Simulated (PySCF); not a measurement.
**isopropenyl methyl ketone (C₅H₈O): runs on many settings**

Aim: see how isopropenyl methyl ketone (C₅H₈O) (`C=C(C)C(C)=O`) answers to the choice of functional, basis, grid and SCF options, and what happens with inputs that are wrong on purpose.

Computed with PySCF 2.14.0, with density-fitted response routines of our own, on a single molecule, in the gas phase or a continuum. Atoms count from 0, in the outputs and in this text.

**1. Starting geometry**

14 atoms, charge 0, multiplicity 1; geometry from: GFN2-xTB.

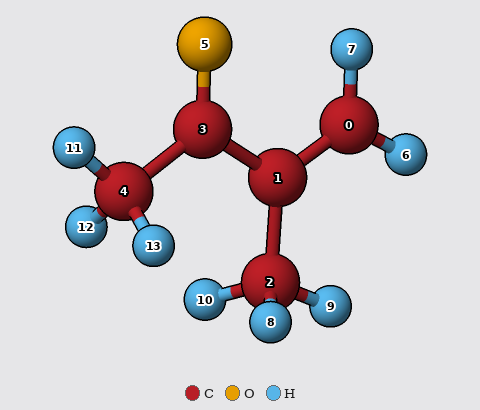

The starting geometry (carbon red, oxygen amber, hydrogen blue), atoms numbered.

**2. Nuclear shieldings: PBE0/pcSseg-1**

What the job is given:

```
{"job": {"kind": "nmr", "xc": "PBE0", "basis": "pcSseg-1"}, "charge": 0, "multiplicity": 1}
C     -1.633386    -1.178909    -0.106291
C     -0.627715    -0.306041    -0.090639
C     -0.791370     1.114162    -0.535325
C      0.703255    -0.775668     0.391583
C      1.812105     0.246386     0.428323
O      0.886485    -1.920573     0.740165
H     -2.622785    -0.913922    -0.438713
H     -1.477079    -2.192958     0.221598
H     -0.555180     1.803186     0.273548
H     -1.816170     1.292275    -0.850873
H     -0.130017     1.337121    -1.370955
H      2.722934    -0.224401     0.789725
H      1.985413     0.652985    -0.565169
H      1.542832     1.065884     1.090857
```

Level: GIAO PBE0/pcSseg-1 NMR shielding, non-relativistic, gas phase.

Run with:

```
$ OMP_NUM_THREADS=1 python probes_run.py task.json out
```

This one command runs all jobs of the session in turn.

What it wrote:

```text
coarse grid: 11480 points
cycle   1  E = -270.0174296075  dE =  7.512e-01  |g| = 8.036e-01  |ddm| = 3.314e+00
cycle   2  E = -269.6377693990  dE =  3.797e-01  |g| = 1.612e+00  |ddm| = 2.978e+00
cycle   3  E = -270.1429923874  dE = -5.052e-01  |g| = 1.860e-01  |ddm| = 2.366e+00
cycle   4  E = -270.1509827066  dE = -7.990e-03  |g| = 5.166e-02  |ddm| = 1.992e-01
cycle   5  E = -270.1515792555  dE = -5.965e-04  |g| = 1.223e-02  |ddm| = 5.585e-02
cycle   6  E = -270.1516075461  dE = -2.829e-05  |g| = 5.084e-03  |ddm| = 1.116e-02
cycle   7  E = -270.1516130634  dE = -5.517e-06  |g| = 1.819e-03  |ddm| = 4.891e-03
final grid: 110224 points
cycle   8  E = -270.1988255710  dE = -2.408e-05  |g| = 1.349e-02  |ddm| = 3.067e-02
cycle   9  E = -270.1987346421  dE =  9.093e-05  |g| = 2.561e-02  |ddm| = 3.488e-02
cycle  10  E = -270.1988619812  dE = -1.273e-04  |g| = 2.757e-03  |ddm| = 2.532e-02
cycle  11  E = -270.1988635335  dE = -1.552e-06  |g| = 3.317e-04  |ddm| = 2.200e-03
cycle  12  E = -270.1988635502  dE = -1.673e-08  |g| = 2.245e-04  |ddm| = 5.179e-04
cycle  13  E = -270.1988635629  dE = -1.269e-08  |g| = 3.482e-05  |ddm| = 2.164e-04
cycle  14  E = -270.1988635632  dE = -2.797e-10  |g| = 9.569e-06  |ddm| = 4.681e-05
converged SCF energy = -270.1988635632

GIAO shielding tensors (ppm)
atom      isotropic    diamagn.    paramagn.     s11        s22        s33       span
  0 C       52.381     252.227    -199.846    -55.652     51.386    161.408    217.060
  1 C       40.177     264.618    -224.441    -77.364     49.926    147.969    225.333
  2 C      164.080     247.442     -83.361    151.571    158.093    182.577     31.006
  3 C      -13.559     247.297    -260.857   -102.521    -37.456     99.299    201.821
  4 C      156.567     253.060     -96.493    140.172    143.615    185.914     45.741
  5 O     -313.338     400.488    -713.826   -893.167   -396.183    349.335   1242.503
  6 H       26.019      30.925      -4.905     23.111     25.516     29.432      6.322
  7 H       25.036      31.592      -6.555     22.840     23.358     28.912      6.072
  8 H       29.622      30.403      -0.781     26.002     28.475     34.390      8.389
  9 H       29.609      30.090      -0.481     25.554     28.804     34.470      8.916
 10 H       29.629      30.346      -0.716     26.048     28.395     34.445      8.396
 11 H       29.587      29.026       0.561     26.218     28.047     34.496      8.279
 12 H       29.405      30.794      -1.390     25.653     30.040     32.521      6.869
 13 H       29.433      30.758      -1.325     25.770     29.916     32.614      6.845
```

It took 14 s on 1 thread of Arm Neoverse V2, shared host; peak memory 0.69 GiB.

The references, computed at this level on geometries of the same kind, shield at (ppm): ¹H TMS 31.72, ¹³C TMS 186.9, ¹⁷O H2O 336.1. Their shielding less the atom's gives the shift. The references are single molecules in the gas phase, so shifts against H2O, NH3, PH3, H3PO4 or CFCl3 are not on the usual liquid scales and can be off by tens of ppm. Atoms listed in one row are averaged.

| atoms | environment | σ (ppm) | δ (ppm) | δ scaled to CDCl3 |
| --- | --- | --- | --- | --- |
| C3 | ketone carbonyl carbon | -13.6 | 200.5 | 193.8 |
| C1 | α carbon of a C=C–C=O unit | 40.2 | 146.7 | 141.3 |
| C0 | β carbon of a C=C–C=O unit | 52.4 | 134.5 | 129.4 |
| C4 | methyl carbon α to a carbonyl | 156.6 | 30.4 | 27.7 |
| C2 | allylic methyl carbon | 164.1 | 22.8 | 20.4 |
| H7 | hydrogen on a β carbon of a C=C–C=O unit | 25.04 | 6.68 | 6.40 |
| H6 | hydrogen on a β carbon of a C=C–C=O unit | 26.02 | 5.70 | 5.48 |
| H11, H12, H13 | hydrogen on a methyl carbon α to a carbonyl | 29.47 | 2.24 | 2.22 |
| H8, H9, H10 | hydrogen on an allylic methyl carbon | 29.62 | 2.10 | 2.08 |
| O5 | ketone oxygen | -313.3 | 649.4 | – |

The scaled column applies a straight-line fit of computed shieldings to shifts measured in CDCl3 (root-mean-square error 0.16 ppm for H, 1.9 ppm for C).

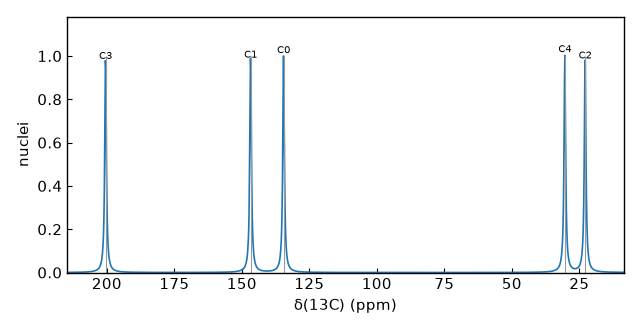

¹³C lines at the computed shifts, without couplings. Lines are broadened to a width of 0.71 ppm (Lorentzian).

Charges from the same density, by scheme (e):

| atoms | Mulliken | IAO | Hirshfeld | ESP fit |
| --- | --- | --- | --- | --- |
| C0 | 0.01 | -0.26 | -0.07 | -0.47 |
| C1 | -0.54 | -0.05 | -0.01 | 0.10 |
| C2 | -0.13 | -0.43 | -0.12 | -0.52 |
| C3 | 0.24 | 0.38 | 0.16 | 0.65 |
| C4 | -0.26 | -0.48 | -0.12 | -0.62 |
| O5 | -0.36 | -0.42 | -0.23 | -0.51 |

Mulliken charges:

C0 0.01; C1 -0.54; C2 -0.13; C3 0.24; C4 -0.26; O5 -0.36; H6 0.11; H7 0.13; H8 0.13; H9 0.12; H10 0.13; H11 0.14; H12 0.14; H13 0.14

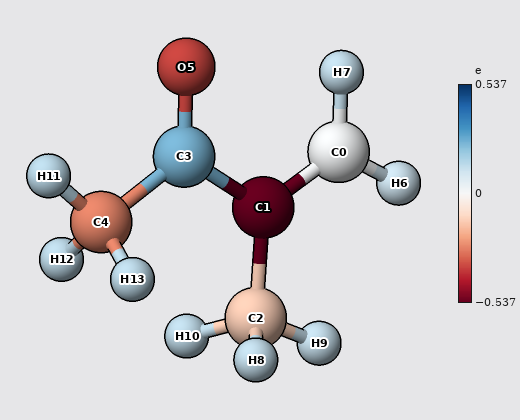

Mulliken charges, as colours on the atoms.

Mayer bond orders: C0–C1 1.96, C1–C2 1.05, C1–C3 0.93, C3–C4 1.04, C3–O5 2.01.

The fields below are evaluated on a grid from the run's orbitals.

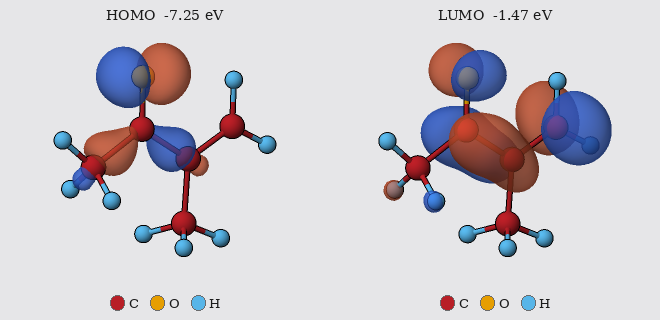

PBE0/pcSseg-1 orbitals near the gap, drawn at the value that encloses 70 % of each; the two colours are the two signs.

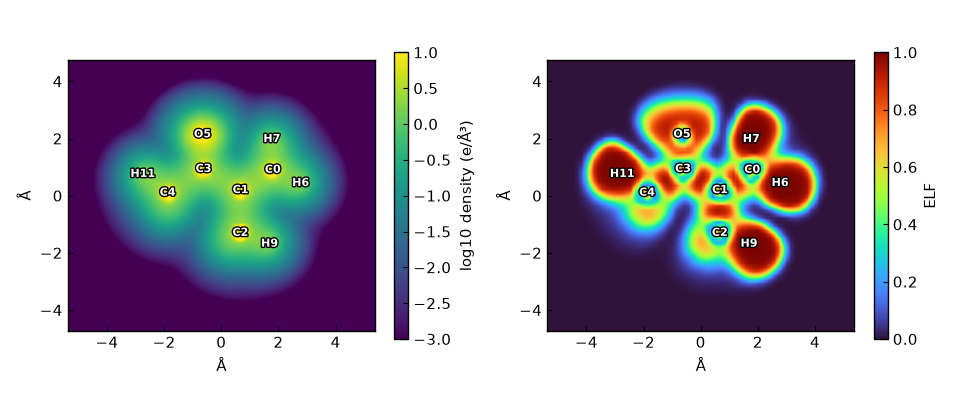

Density (left) and ELF (right) in a plane through or near 10 of the atoms.

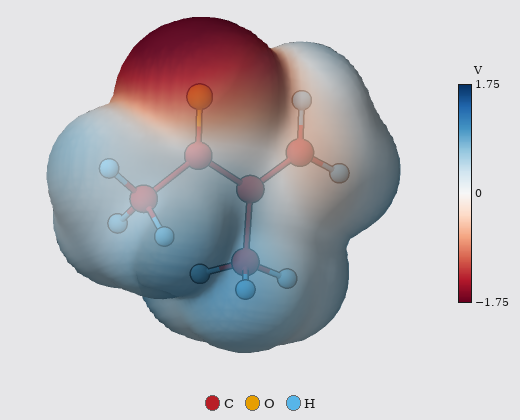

Electrostatic potential on the surface of density 0.002 e/bohr³; red is low, blue high. It runs from -1.75 V near O5 to 1.06 V near H12.

**3. TDDFT and polarisability: PBE0/def2-SVPD**

Same as in step 2 but for these lines:

```diff
@@ -1,2 +1,2 @@
-{"job": {"kind": "nmr", "xc": "PBE0", "basis": "pcSseg-1"}, "charge": 0, "multiplicity": 1}
+{"job": {"kind": "uv", "xc": "PBE0", "basis": "def2-SVPD", "nstates": 6, "ntriplets": 2}, "charge": 0, "multiplicity": 1}
 C     -1.633386    -1.178909    -0.106291
```

With the program's defaults for keys left out, this is: TDDFT PBE0/def2-SVPD, vertical, gas phase, core orbitals frozen in the response.

What it wrote:

```text
coarse grid: 11480 points
cycle   1  E = -269.8714670965  dE =  6.985e-01  |g| = 7.722e-01  |ddm| = 6.326e+00
cycle   2  E = -269.4858531834  dE =  3.856e-01  |g| = 1.590e+00  |ddm| = 3.743e+00
cycle   3  E = -269.9933540329  dE = -5.075e-01  |g| = 1.732e-01  |ddm| = 2.776e+00
cycle   4  E = -270.0004330462  dE = -7.079e-03  |g| = 5.033e-02  |ddm| = 3.561e-01
cycle   5  E = -270.0010320489  dE = -5.990e-04  |g| = 9.658e-03  |ddm| = 1.030e-01
cycle   6  E = -270.0010498759  dE = -1.783e-05  |g| = 4.097e-03  |ddm| = 2.125e-02
cycle   7  E = -270.0010533969  dE = -3.521e-06  |g| = 1.548e-03  |ddm| = 7.539e-03
final grid: 110224 points
cycle   8  E = -270.0474595850  dE = -3.601e-05  |g| = 1.228e-02  |ddm| = 2.337e-01
cycle   9  E = -270.0473828272  dE =  7.676e-05  |g| = 2.308e-02  |ddm| = 4.949e-02
cycle  10  E = -270.0474913179  dE = -1.085e-04  |g| = 2.611e-03  |ddm| = 2.993e-02
cycle  11  E = -270.0474927649  dE = -1.447e-06  |g| = 3.197e-04  |ddm| = 3.918e-03
cycle  12  E = -270.0474927799  dE = -1.500e-08  |g| = 2.262e-04  |ddm| = 9.953e-04
cycle  13  E = -270.0474927932  dE = -1.331e-08  |g| = 3.654e-05  |ddm| = 4.363e-04
cycle  14  E = -270.0474927935  dE = -3.296e-10  |g| = 9.770e-06  |ddm| = 1.283e-04
converged SCF energy = -270.0474927935

Static polarisability (au): isotropic 63.630, principal 45.332 67.242 78.316

Singlet excitations
state   eV       nm        f      main configurations
  1   3.7145    333.8   0.00015   H->L 0.98
  2   5.6294    220.2   0.19623   H-1->L 0.96
  3   6.8055    182.2   0.00900   H->L+1 0.96
  4   6.9999    177.1   0.00011   H-2->L 0.92
  5   7.1903    172.4   0.00201   H-1->L+1 0.96
  6   7.2340    171.4   0.00053   H->L+3 0.77

Triplet excitations (Tamm-Dancoff, eV): 3.2136 3.3907
```

Run time: 19 s. Hardware: 1 thread of Arm Neoverse V2, shared host; peak memory 0.75 GiB.

The orbitals next to the gap, with their largest atomic shares:

| orbital | eV | atoms |
| --- | --- | --- |
| HOMO−3 | -10.48 | O5 40 %, C3 20 %, C4 16 % |
| HOMO−2 | -10.32 | C0 22 %, C2 16 %, C1 12 % |
| HOMO−1 | -7.77 | C0 34 %, C1 31 %, O5 12 % |
| HOMO | -7.31 | O5 62 %, C3 11 %, C4 10 % |
| LUMO | -1.60 | C0 24 %, C3 23 %, O5 20 % |
| LUMO+1 | 0.54 | C2 20 %, C4 15 %, H10 8 % |
| LUMO+2 | 1.34 | C4 16 %, H6 15 %, C0 14 % |

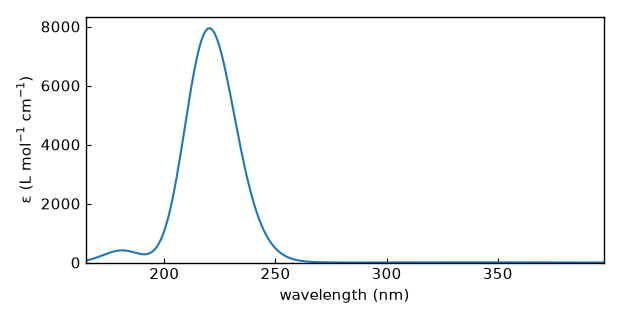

Absorption spectrum: each of the 6 states is a Gaussian band of 0.4 eV half-width at 1/e. Beyond the last state computed it falls off for lack of states.

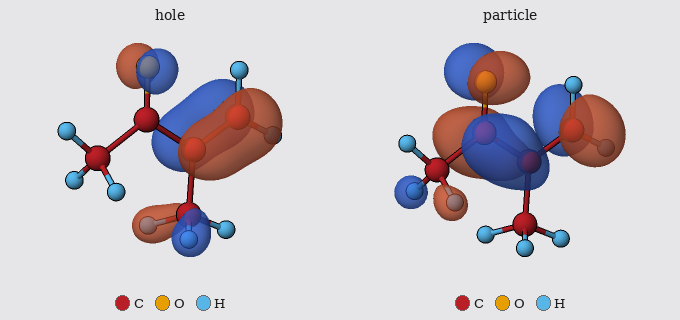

Leading natural transition orbitals of singlet state 2: the electron leaves the hole (left) for the particle orbital (right).

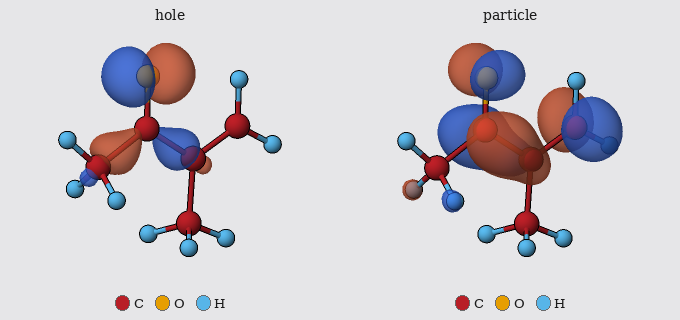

Leading natural transition orbitals of singlet state 1: the electron leaves the hole (left) for the particle orbital (right).

Further results of this job:

| property | computed |
| --- | --- |
| dipole moment (D) | 3.15 |
| polarisability (Å³) | 9.43 |
| HOMO–LUMO gap (eV) | 5.70 |
| −ε(HOMO) (eV) | 7.31 |

**4. NMR shieldings: BP86/pcSseg-1**

Same as in step 3 but for these lines:

```diff
@@ -1,2 +1,2 @@
-{"job": {"kind": "uv", "xc": "PBE0", "basis": "def2-SVPD", "nstates": 6, "ntriplets": 2}, "charge": 0, "multiplicity": 1}
+{"job": {"kind": "nmr", "xc": "BP86", "basis": "pcSseg-1", "pop": false, "scf": {"guess": "1e", "max_cycle": 8}}, "charge": 0, "multiplicity": 1}
 C     -1.633386    -1.178909    -0.106291
```

Level: GIAO BP86/pcSseg-1 NMR shielding, non-relativistic, gas phase.

What it wrote:

```text
final grid: 110224 points
cycle   1  E = -201.5790653749  dE = -1.148e+01  |g| = 8.769e+00  |ddm| = 1.066e+02
cycle   2  E = -153.4799563842  dE =  4.810e+01  |g| = 1.926e+01  |ddm| = 1.058e+02
cycle   3  E = -223.3497035974  dE = -6.987e+01  |g| = 1.154e+01  |ddm| = 1.288e+01
cycle   4  E = -244.4754920911  dE = -2.113e+01  |g| = 8.083e+00  |ddm| = 9.191e+00
cycle   5  E = -247.1877717076  dE = -2.712e+00  |g| = 8.556e+00  |ddm| = 2.460e+01
cycle   6  E = -266.8674931678  dE = -1.968e+01  |g| = 2.884e+00  |ddm| = 2.597e+01
cycle   7  E = -269.5925481650  dE = -2.725e+00  |g| = 1.852e+00  |ddm| = 4.424e+00
cycle   8  E = -270.0226370897  dE = -4.301e-01  |g| = 1.368e+00  |ddm| = 2.920e+00
SCF not converged, last energy = -270.0226370897
```

Wall time 7.7 s (1 thread of Arm Neoverse V2, shared host); peak memory 0.5 GiB.

Why it failed: The cap of 8 cycles ended the SCF at a gradient of 1.4e+00. Cure: raise the cap. Numbers printed on the way are no properties of the molecule.

(Part 1 of 2 ends here.)
